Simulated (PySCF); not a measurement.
# C3H4F2 (SMILES C/C(F)=C/F): MP2/6-31G(d) (spherical functions)

What is the vertical ionisation energy of C3H4F2 at MP2/6-31G* (spherical functions)? The job is set up through a Python script.

Program for the calculation: PySCF 2.14.0.

## 1. Starting point

The species is C3H4F2 (9 atoms), meant as a singlet with charge 0. SMILES: `C/C(F)=C/F`. The coordinates come from a PBE0-D4/def2-TZVP relaxation.

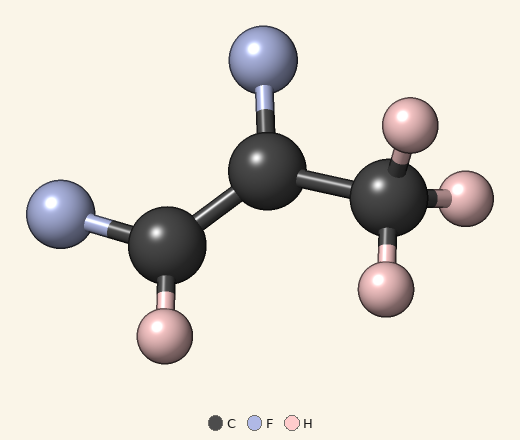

The structure, seen from a chosen angle (carbon dark grey, fluorine light blue, hydrogen pink).

## 2. A single-point energy at MP2/6-31G(d) (spherical functions)

job.py

```python
# CC(F)=CF
from pyscf import gto, scf, mp

molecule = gto.Mole()
molecule.atom = '''
C        0.766000      -0.538500       0.678800
C        0.118800       0.302000      -0.350000
F        0.973700       0.962100      -1.142100
C       -1.184900       0.440400      -0.533100
F       -1.690600       1.221500      -1.488200
H        1.405700      -1.291600       0.210700
H        1.392600       0.072900       1.333800
H        0.016700      -1.045800       1.286400
H       -1.924000      -0.065400       0.072700
'''
molecule.basis = '6-31g*'
molecule.max_memory = 1860
molecule.spin = 0
molecule.verbose = 3
molecule.build()

mf = scf.RHF(molecule)
mf.conv_tol = 1e-10
mf.kernel()
if not mf.converged:
    mf = mf.newton().run(mf.mo_coeff, mf.mo_occ)

pt = mp.MP2(mf, frozen=5).run()
e_tot = pt.e_tot
print('Final energy', e_tot)
```

The run is started by

```
$ OMP_NUM_THREADS=1 python job.py
```

Standard output:

```text
converged SCF energy = -314.763206471611
E(RMP2) = -315.476505611094  E_corr = -0.713299139482808
E(SCS-RMP2) = -315.45655650534  E_corr = -0.693350033728581
Final energy -315.47650561109407
```

Run time: 1.9 s. Hardware: 1 thread of Arm Neoverse V1, shared host; peak memory 0.18 GiB.

## 3. The doublet cation, same level

run.py

```python
from pyscf import gto, scf, mp

molecule = gto.M(
    atom='''
C        0.766000      -0.538500       0.678800
C        0.118800       0.302000      -0.350000
F        0.973700       0.962100      -1.142100
C       -1.184900       0.440400      -0.533100
F       -1.690600       1.221500      -1.488200
H        1.405700      -1.291600       0.210700
H        1.392600       0.072900       1.333800
H        0.016700      -1.045800       1.286400
H       -1.924000      -0.065400       0.072700
''',
    spin=1,
    max_memory=1860,
    charge=1,
    basis='6-31g*',
    verbose=4,
)

hf = scf.UHF(molecule)
hf.conv_tol = 1e-10
hf.kernel()
if not hf.converged:
    hf = hf.newton().run(hf.mo_coeff, hf.mo_occ)

pt = mp.MP2(hf, frozen=5).run()
energy = pt.e_tot
print('E(%s) = %.9f' % ('MP2', energy))
```

The run is started by

```
$ OMP_NUM_THREADS=1 python run.py
```

Standard output:

```text
PySCF version 2.14.0

[... 105 lines left out ...]
converged SCF energy = -314.446382969632  <S^2> = 0.75533059  2S+1 = 2.0053235
[... 1 line left out ...]
******** <class 'pyscf.mp.ump2.UMP2'> ********
nocc = (np.int64(15), np.int64(14)), nmo = (73, 73)
frozen orbitals 5
E(UMP2) = -315.132072578847  E_corr = -0.685689609215017
E(SCS-UMP2) = -315.110894908161  E_corr = -0.664511938528676
E_corr(same-spin) = -0.182671837533858
E_corr(oppo-spin) = -0.503017771681159
E(MP2) = -315.132072579
```

Wall time 2.8 s (1 thread of Arm Neoverse V1, shared host); peak memory 0.19 GiB.

## 4. Summary of results

Level: MP2/6-31G* (spherical functions), 5 core orbitals frozen.

```
                                                                  quantity          value
                                              singlet C3H4F2: total energy  -315.47651 Eh
                      singlet C3H4F2: dipole moment (Hartree–Fock density)         3.04 D
                       singlet C3H4F2: HOMO energy (Hartree–Fock orbitals)       -9.86 eV
                       singlet C3H4F2: LUMO energy (Hartree–Fock orbitals)        5.24 eV
                     singlet C3H4F2: HOMO–LUMO gap (Hartree–Fock orbitals)       15.10 eV
               singlet C3H4F2: correlation energy (5 core orbitals frozen)     -713.3 mEh
                                              doublet cation: total energy  -315.13207 Eh
doublet cation: HOMO energy (Hartree–Fock orbitals) (highest over α and β)      -19.11 eV
 doublet cation: LUMO energy (Hartree–Fock orbitals) (lowest over α and β)       -7.42 eV
               doublet cation: correlation energy (5 core orbitals frozen)     -685.7 mEh
                         doublet cation: ⟨S²⟩ of the reference determinant          0.755
                        vertical ionisation energy (to the doublet cation)       9.373 eV
```

**Reading.** The vertical ionisation energy comes to 9.37 eV (216 kcal/mol). Mulliken charges (singlet C3H4F2) of the mean-field density run from -0.57 on C1 to +0.45 on C2.
